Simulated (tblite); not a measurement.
# C2HBr2F (SMILES F/C(Br)=C/Br): GFN2-xTB

What is the energy difference between two shapes of C2HBr2F at GFN2-xTB? 

The results are computed with tblite 0.8.0.

15 further runs of the same task are left out: 15 set aside as unsound or not needed.

## Step 1: The molecule

C2HBr2F: 6 atoms, total charge 0, spin state singlet. As SMILES, `F/C(Br)=C/Br`. Geometry: optimised at GFN2-xTB.

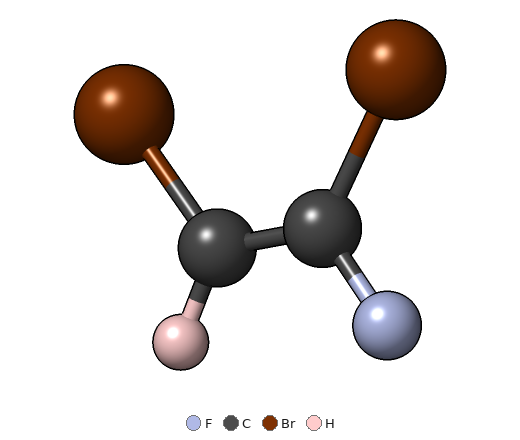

The structure, seen from a chosen angle (fluorine light blue, carbon dark grey, bromine brown, hydrogen pink).

## Step 2: The harmonic vibrations at GFN2-xTB

Input file geom.xyz:

```xyz
6

F      0.656728    -1.218755     1.251811
C      0.357981    -0.525824     0.154924
Br     1.140576    -1.227030    -1.401922
C     -0.421372     0.546391     0.218317
Br    -0.863205     1.543960    -1.295588
H     -0.835907     0.890257     1.152558
```

Input file run.py:

```python
import json
import numpy as np
from tblite.interface import Calculator
from tblite.interface import symbols_to_numbers
from ase.data import atomic_masses

symbols = list(map(str, np.loadtxt("geom.xyz", skiprows=2, usecols=0, dtype=str, ndmin=1)))
numbers = np.array(symbols_to_numbers(symbols))
positions = np.loadtxt("geom.xyz", skiprows=2, usecols=(1, 2, 3), ndmin=2) / 0.5291772

xtb = Calculator("GFN2-xTB", numbers, positions, charge=0, uhf=0)
xtb.set("verbosity", 0)
xtb.set("accuracy", 0.01)
wfn = xtb.singlepoint()
h = 0.005  # bohr
n = positions.size
H, D = np.zeros((n, n)), np.zeros((n, 3))
for a in range(n):
    g, d = [], []
    for sign in (1, -1):
        x = positions.ravel().copy()
        x[a] += sign * h
        xtb.update(x.reshape(-1, 3))
        y = xtb.singlepoint()
        g.append(y.get('gradient').ravel())
        d.append(y.get('dipole'))
    H[a], D[a] = (g[0] - g[1]) / (2 * h), (d[0] - d[1]) / (2 * h)
mass = np.repeat(atomic_masses[numbers], 3)
H = (H + H.T) / 2 / np.sqrt(np.outer(mass, mass))
# project out translations and rotations
com = positions - atomic_masses[numbers] @ positions / atomic_masses[numbers].sum()
T = [np.tile(v, len(numbers)) for v in np.eye(3)] + [np.cross(com, v).ravel() for v in np.eye(3)]
U, sv, _ = np.linalg.svd((np.array(T) * np.sqrt(mass)).T)
Q = U[:, (sv > 1e-3 * sv.max()).sum():]
w, V = np.linalg.eigh(Q.T @ H @ Q)
freq = np.sign(w) * np.sqrt(np.abs(w)) * 5140.487
inten = (((Q @ V).T / np.sqrt(mass)) @ D) ** 2
inten = inten.sum(axis=1) * 974.88
print(f"E = {wfn.get('energy'):.8f} Eh, max gradient {np.abs(wfn.get('gradient')).max():.2e} Eh/bohr")
print("mode   frequency/cm^-1   IR/(km/mol)")
for i, (v, s) in enumerate(zip(freq, inten), 1):
    print(f"{i:4d} {v:14.2f} {s:14.3f}")
zpe = freq[freq > 0].sum() / 2 / 219474.63
print(f"imaginary modes: {(freq < -10).sum()}, zero-point energy {zpe:.6f} Eh = {zpe * 27.211386:.4f} eV")
out = {k: np.asarray(wfn.get(k)).tolist() for k in ("energy", "gradient", "charges", "dipole", "orbital-energies", "orbital-occupations")}
out.update(symbols=symbols, positions=(positions * 0.529177210903).tolist(), frequencies=freq.tolist(), intensities=inten.tolist(), zpe=zpe)
json.dump(out, open("results.json", "w"))
```

The run is started by

```bash
$ python run.py
```

Standard output:

```text
E = -17.64713648 Eh, max gradient 2.91e-05 Eh/bohr
mode   frequency/cm^-1   IR/(km/mol)
   1          90.72          1.571
   2         207.07          8.364
   3         281.94         14.566
   4         372.15         11.373
   5         418.83          5.928
   6         512.10          2.173
   7         737.88         21.915
   8         762.11         18.018
   9        1082.07        162.176
  10        1161.41         40.688
  11        1640.77         27.814
  12        3090.18         19.020
imaginary modes: 0, zero-point energy 0.023596 Eh = 0.6421 eV
```

It took 0.67 s on 1 thread of Intel Xeon at 2.50GHz (Skylake/Cascade Lake), shared host.

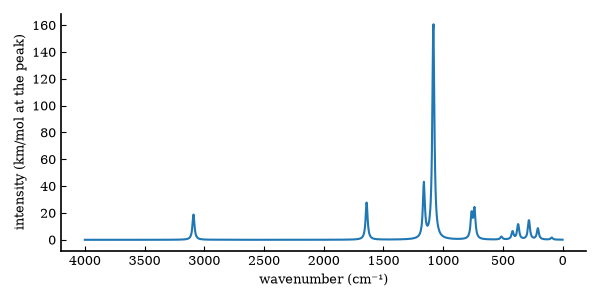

Harmonic infrared spectrum, unscaled, lines broadened by 10 cm⁻¹.

## Step 3: The distorted shape: energy and gradient at GFN2-xTB

Input file geom.xyz:

```xyz
6

F      0.783259    -1.533573     1.801837
C      0.360700    -0.526000     0.140400
Br     1.154600    -1.253600    -1.374300
C     -0.415800     0.544600     0.194400
Br    -0.890400     1.576700    -1.274500
H     -0.816700     0.865000     1.146100
```

Input file xtb_job.py:

```python
"""GFN2-xTB energy and gradient with ASE"""
import json
import numpy as np
from ase.io import read
from tblite.ase import TBLite
from ase.units import Debye

molecule = read("geom.xyz")
start = molecule.get_positions()

molecule.calc = TBLite(method="GFN2-xTB", accuracy=0.1, spin_polarization=1.0)
print(f"Potential energy: {molecule.get_potential_energy():.6f} eV")
print(f"Dipole: {np.linalg.norm(molecule.get_dipole_moment()) / Debye:.4f} D")
print("Charges:", np.round(molecule.get_charges(), 4))
print("Forces (eV/angstrom):")
for a, F in zip(molecule, molecule.get_forces()):
    print(f"{a.symbol:<2} {F[0]:11.6f} {F[1]:11.6f} {F[2]:11.6f}")
json.dump(dict(energy=molecule.get_potential_energy(), forces=molecule.get_forces().tolist(), dipole=molecule.get_dipole_moment().tolist(), charges=molecule.get_charges().tolist(),
               symbols=molecule.get_chemical_symbols(), start=start.tolist(), final=molecule.positions.tolist()), open("results.json", "w"))
```

The run is started by

```bash
$ python xtb_job.py
```

Standard output:

```text
------------------------------------------------------------
  cycle        total energy    energy error   density error
------------------------------------------------------------
      1     -17.38009150742  -1.7467845E+01   1.9051475E-01
      2     -17.43534863012  -5.5257123E-02   1.4850028E-01
      3     -17.51946158817  -8.4112958E-02   7.9446751E-02
      4     -17.53454308683  -1.5081499E-02   5.1137224E-02
      5     -17.56186048082  -2.7317394E-02   1.6642721E-02
      6     -17.56184897628   1.1504536E-05   1.1027941E-02
      7     -17.56226255401  -4.1357773E-04   7.1097075E-03
      8     -17.56199432448   2.6822953E-04   8.2748337E-03
      9     -17.56257638290  -5.8205842E-04   2.2530604E-03
     10     -17.56261513146  -3.8748565E-05   7.8792352E-04
     11     -17.56261907253  -3.9410726E-06   4.0108805E-04
     12     -17.56261914165  -6.9111056E-08   2.9171553E-04
     13     -17.56261965473  -5.1307999E-07   6.1734809E-05
     14     -17.56261966962  -1.4889377E-08   1.2731558E-05
     15     -17.56261966901   6.0920513E-10   1.0368559E-05
     16     -17.56261966968  -6.7814199E-10   4.6571927E-06
     17     -17.56261966986  -1.7179502E-10   1.7751422E-06
------------------------------------------------------------

 total:                                   0.022 sec
Potential energy: -477.903223 eV
Dipole: 1.4722 D
Charges: [-0.3155  0.1461  0.0312  0.0386 -0.0257  0.1254]
Forces (eV/angstrom):
F    -0.829558    1.896254   -2.936677
C     0.488672   -0.849738    0.667473
Br   -0.214143    0.014189    1.132787
C     0.597755   -1.179502    1.371591
Br    0.021020    0.019270   -0.193680
H    -0.063747    0.099528   -0.041495
```

It took 1.5 s on 1 thread of Intel Xeon at 2.50GHz (Skylake/Cascade Lake), shared host.

## Step 4: Summary of results

At GFN2-xTB:

```
                                 quantity         value
                first shape: total energy  -17.64714 Eh
               first shape: dipole moment        2.46 D
                 first shape: HOMO energy     -11.62 eV
                 first shape: LUMO energy      -7.82 eV
               first shape: HOMO–LUMO gap       3.80 eV
    first shape: largest force on an atom    0.002 eV/Å
  first shape: lowest harmonic wavenumber       91 cm⁻¹
 first shape: highest harmonic wavenumber     3090 cm⁻¹
           first shape: zero-point energy   61.9 kJ/mol
            distorted shape: total energy  -17.56262 Eh
           distorted shape: dipole moment        1.47 D
distorted shape: largest force on an atom    3.593 eV/Å
   energy change with the atoms displaced      2.300 eV
```

With the atoms displaced the energy rises by 2.30 eV (222 kJ/mol). All 12 modes (first shape) are real, so the shape is a minimum at this level.
